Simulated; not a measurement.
# Single-point calculation of Si$_{2}$H$_{3}$ClF

The run: single-point calculation of Si$_{2}$H$_{3}$ClF, multiplicity 2. Method and program: r2SCAN/def2-SVP, UKS.

The geometry was optimised with r2SCAN/def2-SVP.

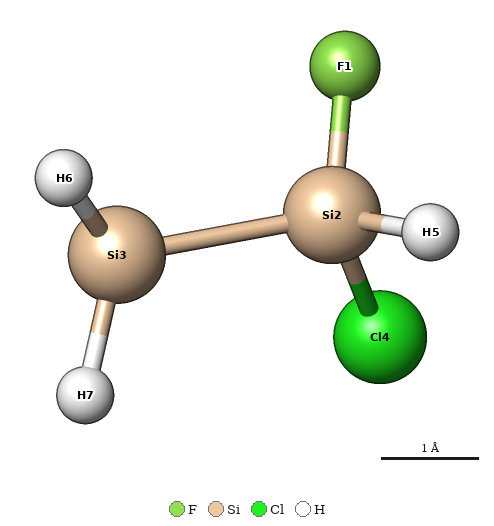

Fig. 1: The structure (ball-and-stick view, seen at a tilt; atoms are numbered from 1 in the order of the input). Bond lengths as drawn: Cl–Si 2.07 Å, F–Si 1.62 Å, H–Si 1.49 Å and Si–Si 2.32 Å.

**Input**
```yaml
crystal:
  periodic: [false, false, false]
  atoms:
    - symbol: F
      position_ang: [-1.391612, 1.772459, 0.176333]
    - symbol: Si
      position_ang: [-0.365657, 0.854227, -0.685584]
    - symbol: Si
      position_ang: [0.594023, -0.712032, 0.733620]
    - symbol: Cl
      position_ang: [-1.445720, -0.189832, -2.103948]
    - symbol: H
      position_ang: [0.541396, 1.790034, -1.402410]
    - symbol: H
      position_ang: [1.457445, -0.157820, 1.819102]
    - symbol: H
      position_ang: [1.258925, -1.840036, 0.017388]
basis:
  gaussian: {orbitals: def2-SVP}
magnetization: {spin_polarized: true, initial_magnetization: 1}
hamiltonian: {xc: r2scan}
```

Launched with:
```bash
dft run run.yaml --threads 1 --pin off --max-ram 3480MiB --events-out events.jsonl --progress --plain --runs-dir runs
```

**Log**
```
Functional definition: r2SCAN
  name "r2SCAN"
  parameter k0 = 0.174
  parameter k1 = 0.065
  parameter a1 = 4.9479
  exchange = r2scan_x(k0 = k0, k1 = k1, a1 = a1)
  correlation = r2scan_c
909 factors; their error is unknown
mean field evaluation 1: about -31029.2516 eV, gradient 2.1e1 eV
mean field evaluation 2: about -31026.1636 eV, gradient 3.9e1 eV
mean field evaluation 4: about -31030.8268 eV, gradient 8.3e-1 eV
mean field evaluation 8: about -31030.8313 eV, gradient 2.8e-2 eV
mean field evaluation 16: about -31030.7486 eV, gradient 5.5e-5 eV
mean field -31030.74862335 eV, -1140.3589785113 hartree, gradient 5.5e-5 eV, S^2 0.756251; 0 other end points of the search recorded, 0 dependent functions left out
reference -31030.74863335 eV, -1140.3589788786 hartree; 29, 28 occupied and 54, 55 virtual orbitals, 909 factors
Total energy: -31030.74863335 eV, -1140.3589788786 hartree
```

**Results in brief**

- outcome: converged
- total energy: −1140.358979 hartree
- basis functions: 83
- ⟨S²⟩: 0.756
- SCF solution under orbital rotations: stable
- hardware: 1 thread of Arm Neoverse V2, 24 GiB of memory available, shared host
- wall time: 8.7 s
- peak memory: 0.18 GiB
